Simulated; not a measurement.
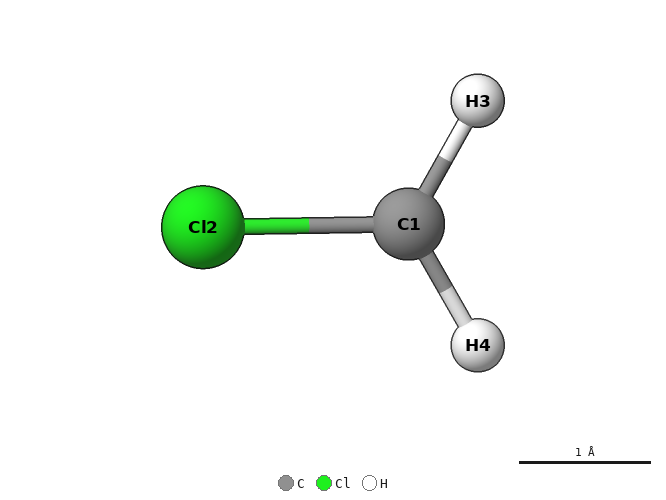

Orthographic view with a scale bar. Charge +1, singlet. The computed structure is the end point of a PBE0-D4/def2-TZVP optimisation. No frequency run is at hand to confirm it as a minimum.

Reconstruct the coordinates (Å) as seen: x to the right, y up, z towards the viewer, origin at the mean of the atomic positions.

```xyz
4
CH2Cl
C    0.13   0.00  -0.01
Cl  -1.45  -0.02   0.14
H    0.66   0.95   0.09
H    0.66  -0.93  -0.22
```

The PBE0-D4/def2-TZVP relaxation behind this (4 atoms in its input) needed 3.3 s on 2 threads of Arm Neoverse V2. The host was shared, and the program was a development build.
